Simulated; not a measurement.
# Mo/GaN/TaN: conductance against the thickness of the layer, part 10 of 10

Aim: the conductance of Mo/GaN/TaN junctions as the barrier thickens. The lower electrode is Mo bcc(001), the upper one TaN rock salt(001); the barrier is GaN zinc blende(001) (Ga and Ga faces). In the first transport cell, after relaxation, the nearest pair of electrode and barrier is Mo–Ga at 2.81 Å, at a slant, at the lower face and Ta–Ga at 2.73 Å, at a slant, at the upper one. All share a net of side 3.217 Å, which strains the lower electrode by +2.1 %, the upper one by +2.9 % and the barrier by +0.0 %, against typed lattice constants near PBE's. The first steps treat the bulk electrodes alone.

PBE DFT, plane waves, PAW files (the session's first sound run).

So far, transmission at the Fermi level (a spin, zone mean): step 5 (the open system: T(E)) 0.00105; step 6 (40 atoms, atomic planes in the barrier 5, gap between the …) 0.0345; step 7 (42 atoms, atomic planes in the barrier 7, gap between the …) 0.00556; step 9 (46 atoms, atomic planes in the barrier 11, gap between the …) 3.2e-4.

### Step 13. Conductance, 56 atoms

Level of this step: PBE DFT, plane waves, PAW files; ballistic transmission by layer matching between semi-infinite leads.

System of this step: Mo/GaN/TaN. The cell holds 56 atoms: 11 Mo, 11 Ga, 22 N and 12 Ta. Its edges and angles: a = 3.217 Å, b = 3.217 Å, c = 80.620 Å, α = 90.0°, β = 90.0°, γ = 90.0°. Regions: left electrode, 11 atoms (11 Mo); barrier, 21 atoms (11 Ga and 10 N); right electrode, 24 atoms (12 N and 12 Ta). Vacuum lies along c.

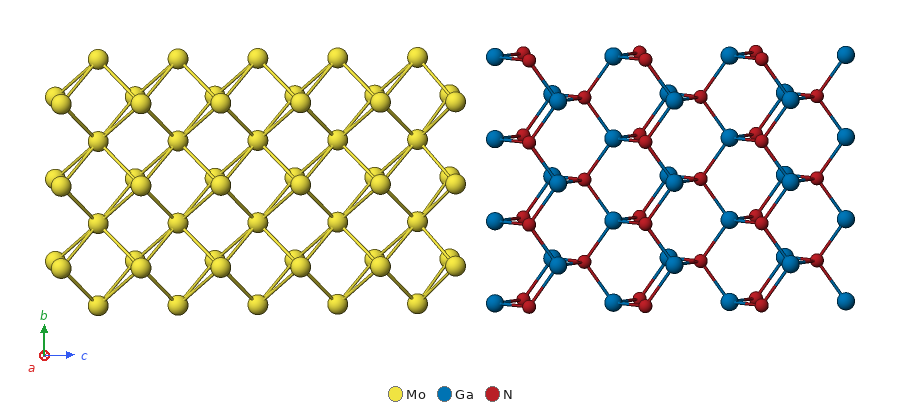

The cell of this step (molybdenum yellow, gallium blue, nitrogen red, tantalum purple). Drawn is a stretch of 31 Å of the 67 Å that the atoms span along c, seen along the normal of the bc plane, with neighbouring cells across it.

Barrier layers are added or taken out in the middle, and the relaxed faces stay.

Input file input.yaml:

```yaml
crystal:
  lattice:
    - [3.217, 0.0, 0.0]
    - [0.0, 3.217, 0.0]
    - [0.0, 0.0, 80.6195038748]
  atoms:
    - { symbol: Mo, position: [0.03145481, 0.67857205, 0.0868276244] }
    - { symbol: Mo, position: [0.53145481, 0.17857205, 0.1061976498] }
    - { symbol: Mo, position: [0.03145481, 0.67857205, 0.1255676752] }
    - { symbol: Mo, position: [0.53145481, 0.17857205, 0.1449377006] }
    - { symbol: Mo, position: [0.03145481, 0.67857205, 0.164307726] }
    - { symbol: Mo, position: [0.53145481, 0.17857205, 0.1836777514] }
    - { symbol: Mo, position: [0.03145481, 0.67857205, 0.2030477768] }
    - { symbol: Mo, position: [0.53145481, 0.17857205, 0.2224178022] }
    - { symbol: Mo, position: [0.03145481, 0.67857205, 0.2417878277] }
    - { symbol: Mo, position: [0.53145481, 0.17857205, 0.2611578531] }
    - { symbol: Mo, position: [0.03154349, 0.67832589, 0.278215054] }
    - { symbol: Ga, position: [0.53188234, 0.17795848, 0.2987745964] }
    - { symbol: "N", position: [0.03199695, 0.17731485, 0.3139181869] }
    - { symbol: Ga, position: [0.03226836, 0.67726766, 0.3279700988] }
    - { symbol: "N", position: [0.53236156, 0.67692438, 0.342146485] }
    - { symbol: Ga, position: [0.53227641, 0.17684642, 0.3562093297] }
    - { symbol: "N", position: [0.03236156, 0.17692438, 0.3703522952] }
    - { symbol: Ga, position: [0.03227641, 0.67684642, 0.3844151398] }
    - { symbol: "N", position: [0.53236156, 0.67692438, 0.3985581053] }
    - { symbol: Ga, position: [0.53227641, 0.17684642, 0.41262095] }
    - { symbol: "N", position: [0.03236156, 0.17692438, 0.4267639155] }
    - { symbol: Ga, position: [0.03227641, 0.67684642, 0.4408267601] }
    - { symbol: "N", position: [0.53236156, 0.67692438, 0.4549697257] }
    - { symbol: Ga, position: [0.53227641, 0.17684642, 0.4690325703] }
    - { symbol: "N", position: [0.03236156, 0.17692438, 0.4831755358] }
    - { symbol: Ga, position: [0.03227641, 0.67684642, 0.4972383805] }
    - { symbol: "N", position: [0.53236156, 0.67692438, 0.511381346] }
    - { symbol: Ga, position: [0.53227641, 0.17684642, 0.5254441906] }
    - { symbol: "N", position: [0.03261228, 0.17650631, 0.5395871562] }
    - { symbol: Ga, position: [0.02906163, 0.67636645, 0.5536438082] }
    - { symbol: "N", position: [0.5341895, 0.67582422, 0.5678673128] }
    - { symbol: Ga, position: [0.46025855, 0.17505346, 0.582272004] }
    - { symbol: "N", position: [0.73891474, 0.68617268, 0.6142806397] }
    - { symbol: Ta, position: [0.23660487, 0.18515706, 0.614929292] }
    - { symbol: "N", position: [0.17818251, 0.23889152, 0.6418996968] }
    - { symbol: Ta, position: [0.67818251, 0.73889152, 0.6418996968] }
    - { symbol: "N", position: [0.67818251, 0.73889152, 0.6690269647] }
    - { symbol: Ta, position: [0.17818251, 0.23889152, 0.6690269647] }
    - { symbol: "N", position: [0.17818251, 0.23889152, 0.6961542326] }
    - { symbol: Ta, position: [0.67818251, 0.73889152, 0.6961542326] }
    - { symbol: "N", position: [0.67818251, 0.73889152, 0.7232815005] }
    - { symbol: Ta, position: [0.17818251, 0.23889152, 0.7232815005] }
    - { symbol: "N", position: [0.17818251, 0.23889152, 0.7504087684] }
    - { symbol: Ta, position: [0.67818251, 0.73889152, 0.7504087684] }
    - { symbol: "N", position: [0.67818251, 0.73889152, 0.7775360362] }
    - { symbol: Ta, position: [0.17818251, 0.23889152, 0.7775360362] }
    - { symbol: "N", position: [0.17818251, 0.23889152, 0.8046633041] }
    - { symbol: Ta, position: [0.67818251, 0.73889152, 0.8046633041] }
    - { symbol: "N", position: [0.67818251, 0.73889152, 0.831790572] }
    - { symbol: Ta, position: [0.17818251, 0.23889152, 0.831790572] }
    - { symbol: "N", position: [0.17818251, 0.23889152, 0.8589178399] }
    - { symbol: Ta, position: [0.67818251, 0.73889152, 0.8589178399] }
    - { symbol: "N", position: [0.67818251, 0.73889152, 0.8860451077] }
    - { symbol: Ta, position: [0.17818251, 0.23889152, 0.8860451077] }
    - { symbol: "N", position: [0.17818251, 0.23889152, 0.9131723756] }
    - { symbol: Ta, position: [0.67818251, 0.73889152, 0.9131723756] }
kpoints:
  mp_grid: { grid: [8, 8, 1] }
scf:
  occupations: { method: fermi_dirac, width: 0.1 }
  max_iter: 150
hamiltonian:
  xc: pbe
output:
  transmission:
    kmesh: [26, 26]
    e_range: [-0.26, 0.27]
    de: 0.0375
    leads: [[4, 5], [44, 46]]
```

Command:

```bash
dft run input.yaml --threads 8 --pin off --max-ram 24576MiB --backend cpu --events-out ev --progress --plain --runs-dir out
```

Numbers of over 12 decimals in the logs are rounded to 6 here.

Output:

```text
Engine: dft, aarch64-unknown-linux-gnu
Pseudopotentials: kind: paw
Pseudopotential: Mo, paw, valence charge 14, recommended cutoff 420 eV (normal), Mo.paw
Pseudopotential: Ga, paw, valence charge 13, recommended cutoff 420 eV (normal), Ga.paw
Pseudopotential: N, paw, valence charge 5, recommended cutoff 420 eV (normal), N.paw
Pseudopotential: Ta, paw, valence charge 13, recommended cutoff 420 eV (normal), Ta.paw
Functional definition: PBE
  parameter kappa = 0.804
  parameter beta = 0.066725
  exchange = pbe_x(kappa = kappa, mu = beta*pi^2/3)
  correlation = pbe_c(beta = beta)
Crystal: 56 atoms, lattice volume = 834.338 Å³
Basis set: ecut = 420 eV, 16293 PW (Γ)
Bands: 338, of which v1, the nominal top of the filled ones, is band 282 counted from 1 (281 counted from 0)
Symmetry: 1 space group operations
Space group: P1 (ITA 1), of the structure as read, at distance tolerance 9.4e-5 Å
k-points: 34 of 64 (time reversal used)
Non-local potential: Mo, projectors of the file, l = 0: 3, l = 1: 2, l = 2: 2, l = 3: 1
Non-local potential: Ga, projectors of the file, l = 0: 2, l = 1: 2, l = 2: 3, l = 3: 1
Non-local potential: N, projectors of the file, l = 0: 2, l = 1: 2, l = 2: 1
Non-local potential: Ta, projectors of the file, l = 0: 3, l = 1: 2, l = 2: 2, l = 3: 1
PAW form: soft (Blöchl's): semilocal exchange-correlation on the pseudo side does not see the compensation charge
PAW one-centre angular grid: Mo, 590 points (default); XC on 64 Gauss nodes
PAW one-centre angular grid: Ga, 590 points (default); XC on 64 Gauss nodes
PAW one-centre angular grid: N, 110 points (default); XC on 64 Gauss nodes
PAW one-centre angular grid: Ta, 590 points (default); XC on 64 Gauss nodes
Initial density: superposition of atomic densities (neutral atoms: chi_scale 0, normalization atom), corrected by the library's trained network
Initial wavefunctions: pseudopotential atomic-orbital guess
Functional: x = pbe(κ = 0.804, μ = 0.219515), c = pbe(β = 0.066725)
SCF iter   1: F=—  HF=-223787.196368 eV  |F-HF|=—  |Δ(HF+E_count)|=         —  Δρ=7.36e-3  dr2=8.04e1  ethr=1.77e-3  ⟨swp⟩=7.9  Hψ=52270  notcnv=0
preconditioner: auto → LDOS  [metal: Δε(μ)=0.005 eV  Ē_g=10.414 eV  σ=0.100 eV  W_gap=0.01  n_scr=236 (ndim 8)  ℏωp=25.0 eV  f_vac=0.136  D(μ)=22.01/eV (n_scr^D=156)  β→1.0]
SCF iter   2: F=—  HF=-223787.013607 eV  |F-HF|=—  |Δ(HF+E_count)|=   1.83e-1  Δρ=2.93e-3  dr2=1.16e0  ethr=1.77e-3  ⟨swp⟩=1.2  Hψ=13236  notcnv=0  defer=22
SCF iter   3: F=—  HF=-223787.016237 eV  |F-HF|=—  |Δ(HF+E_count)|=   2.63e-3  Δρ=2.31e-3  dr2=1.69e-1  ethr=2.06e-4  ⟨swp⟩=2.3  Hψ=19642  notcnv=0  defer=41
SCF iter   4: F=—  HF=-223787.000227 eV  |F-HF|=—  |Δ(HF+E_count)|=   1.60e-2  Δρ=8.13e-4  dr2=4.60e-2  ethr=3.01e-5  ⟨swp⟩=2.4  Hψ=18898  notcnv=0  defer=25
SCF iter   5: F=—  HF=-223786.996173 eV  |F-HF|=—  |Δ(HF+E_count)|=   4.05e-3  Δρ=2.58e-4  dr2=1.13e-2  ethr=8.16e-6  ⟨swp⟩=2.2  Hψ=15605  notcnv=0  defer=25
SCF iter   6: F=—  HF=-223786.996104 eV  |F-HF|=—  |Δ(HF+E_count)|=   6.91e-5  Δρ=1.22e-4  dr2=3.20e-3  ethr=2.01e-6  ⟨swp⟩=2.1  Hψ=14461  notcnv=0  defer=25
SCF iter   7: F=—  HF=-223786.996068 eV  |F-HF|=—  |Δ(HF+E_count)|=   3.60e-5  Δρ=5.84e-5  dr2=7.05e-4  ethr=5.68e-7  ⟨swp⟩=2.1  Hψ=13858  notcnv=0  defer=25
```

Elapsed: 4.8 min, on 8 threads of Arm Neoverse V1, shared host; peak memory 13 GiB.

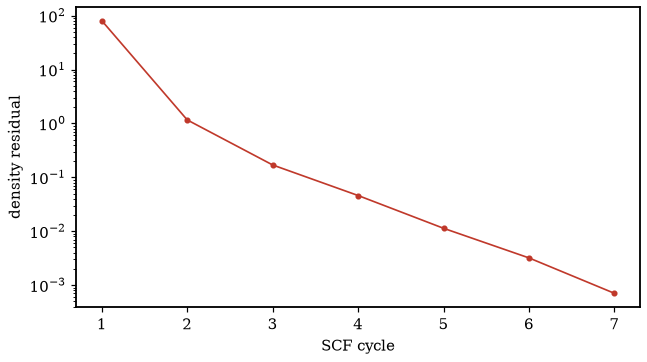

Residual by cycle in this run.

The run was cut off at its time limit.

After 7 cycles the residual stands at 7.1e-4.

### Step 14. Decay with thickness

This step: Fit of the logarithm of the conductance against the barrier's thickness, from PBE DFT, plane waves, PAW files.

No new run: the logarithm is fitted against the thickness.

This step gave:

```
decay constant of the conductance : 0.65 Å⁻¹
r.m.s. misfit of ln G             : 0.17
```

From the end points alone, β = ln(2.51e+13 / 6.4e+10) / 9.09 Å = 5.97 / 9.09 Å = 0.66 Å⁻¹. One end point carries an error estimate of 57 %; a factor of 1.6 on it would move β by 0.05 Å⁻¹.

### Step 15. Summary of results

| Item | Value |
| --- | --- |
| 1/G at 8.93 Å gap | 0.0398 Ω um² |
| 1/G at 18.0 Å gap | 15.6 Ω um² |
| decay constant β | 0.65 Å⁻¹ |

What this shows: A fit of ln G against d gives β = 0.65 Å⁻¹, and step by step the slopes are 0.81, 0.67, 0.62 and 0.53 Å⁻¹. They differ by more than a fifth, so the fit is an average; how much of this is a real bend and how much error of the runs wasn't traced. At the Fermi level the layers of the barrier in the wide-window run (9 planes) hold from 0.0087 to 0.25 states an eV and atom. The program's largest error estimate on these conductances is 61 %, from the leads' potential steps, in the run that gave 8.7e11 S/m². In 5 of these 5 runs a lead's potential steps by more than 25 meV, which the program flags as too much. No spin-orbit coupling, phonons, disorder or image charges enter; the interfaces are ordered, one cell wide and lattice-matched by strain. Semilocal gaps are too small, which can bring a band edge of the barrier nearer to the Fermi level than it is.

[Logs are printed without paths, hosts, clocks, repeated set-up lines and the standing remarks that a program may print on its own settings, such as how far it seeks lower states.]

[Hosts, paths, dates, database ids (printed as entryN), source tags and the programs' standing remarks are cut or masked in the printed files.]
